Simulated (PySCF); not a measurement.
# Run report: Sr²⁷⁺, atomic calculation

System: Sr²⁷⁺, configuration 1s2 2s2 2p6 3s1, multiplicity 2.
Method: unrestricted LDA, even-tempered 18s11p5d4f, spin-free X2C-1e, Gaussian nucleus (PySCF).

Input file:
```python
from pyscf import gto, scf, dft, mp, cc
mol = gto.M(atom="Sr 0 0 0", charge=27, spin=1, symmetry="D2h",
            basis=gto.etbs([(0, 18, 3.4, 2.5), (1, 11, 4.4, 2.5), (2, 5, 17, 2.7), (3, 4, 25, 2.7)]),
            nucmod="G")
mf = dft.UKS(mol, xc="LDA,VWN").sfx2c1e()
mf.irrep_nelec = {'Ag': (3, 2), 'B1u': (1, 1), 'B2u': (1, 1), 'B3u': (1, 1)}
mf.kernel()
```

The script is an equivalent of what the driver set up; the driver started from orbitals of its own, so the log can be shorter than this script's would be, and it computed the properties (radii, ⟨L²⟩, response) afterwards. It held the occupations shell by shell, which the script's counts by irreducible representation don't always enforce.

Hardware: 1 CPU thread, shared host.

Log (extracts):
```
damping factor = 0
level_shift factor = 0
DIIS = <class 'pyscf.scf.diis.CDIIS'>
diis_start_cycle = 1
diis_space = 10
diis_damp = 0
SCF conv_tol = 1e-09
SCF conv_tol_grad = None
number electrons alpha = 6  beta = 5
XC functionals = LDA,VWN
    P. A. M. Dirac.,  Math. Proc. Cambridge Philos. Soc. 26, 376 (1930)
    F. Bloch.,  Z. Phys. 57, 545 (1929)
    S. H. Vosko, L. Wilk, and M. Nusair.,  Can. J. Phys. 58, 1200 (1980)
cycle= 1 E= -2660.23806135452  delta_E= -0.0119  |g|= 0.0502  |ddm|= 0.0259
cycle= 2 E= -2660.23807429994  delta_E= -1.29e-05  |g|= 0.00531  |ddm|= 0.00158
cycle= 3 E= -2660.23807448637  delta_E= -1.86e-07  |g|= 0.000102  |ddm|= 0.000128
cycle= 4 E= -2660.23807448644  delta_E= -7.19e-11  |g|= 2.02e-07  |ddm|= 2.37e-06
converged SCF energy = -2660.23807448644  <S^2> = 0.7500028  2S+1 = 2.0000028
```

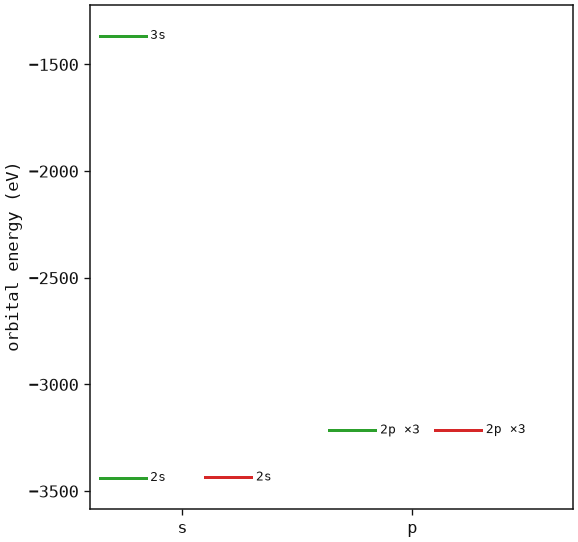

**Figure 1.** Orbital energies of the mean field, from the top down to −3437 eV, by angular momentum, α spin at the left of each column and β at the right; ×n counts the orbitals under one label. The highest filled orbital is 3s α at −1365 eV, the lowest empty one s β at −1352 eV.

Results in brief:

- outcome: converged
- total energy: −2660.2381 hartree
- ⟨S²⟩: 0.750
- SCF iterations: 4
